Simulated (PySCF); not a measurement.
```xyz
11

C     2.0383   -0.5115   -0.0681
O     0.7270   -0.7696   -0.0113
C    -0.1706    0.2315    0.0058
C    -1.5782   -0.3034    0.0580
N     0.2224    1.4391   -0.0272
H     2.6672   -1.3775   -0.0758
H     2.3861    0.5012   -0.0992
H    -1.7864   -0.8741   -0.8456
H    -2.2932    0.5105    0.1401
H    -1.6877   -0.9709    0.9104
H    -0.5194    2.1274   -0.0131
```

Geometry: GFN2-xTB.

Level of theory: UKS B3LYP, pcH-1 on C H N O, non-relativistic, mean-field spin-orbit, GIAO in PySCF.

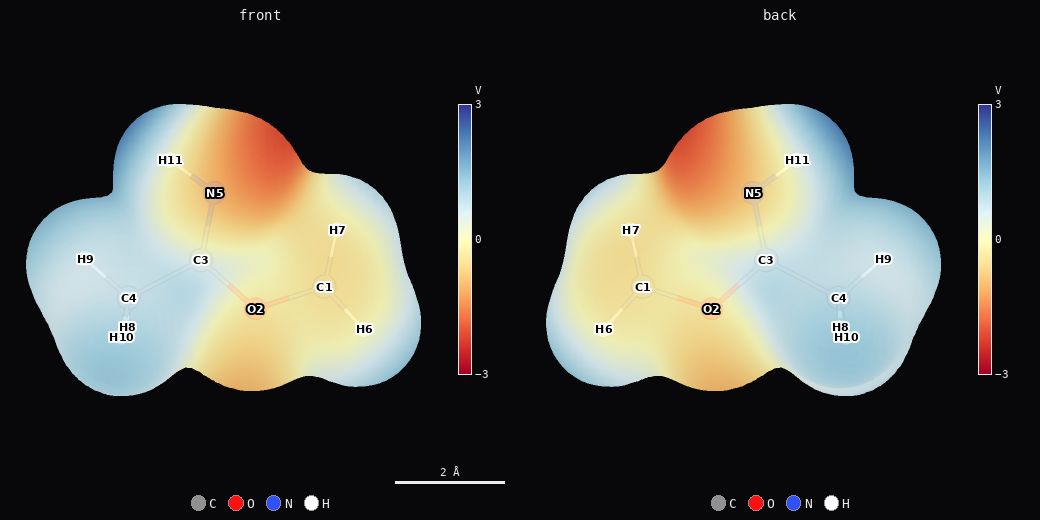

C$_{3}$H$_{6}$NO (SMILES [H]/N=C(\C)O[CH2]) (doublet). The molecular electrostatic potential painted on the density surface at 0.004 e/bohr³, seen from the front and from behind; the colour scale runs from red (negative) to blue (positive).

> Where is the surface potential most negative and most positive?

The most negative region (about −2.0 V, or −46 kcal/mol for a unit charge) lies over N5, the most positive (about +2.1 V, or +48 kcal/mol for a unit charge) over H11. N5 is a likely acceptor of a hydrogen bond.

The PySCF run behind this (11 atoms in its input) took 21 s of wall time on one thread of Arm Neoverse V2, with a peak memory of 0.64 GiB. The host was shared, so the time is rough.
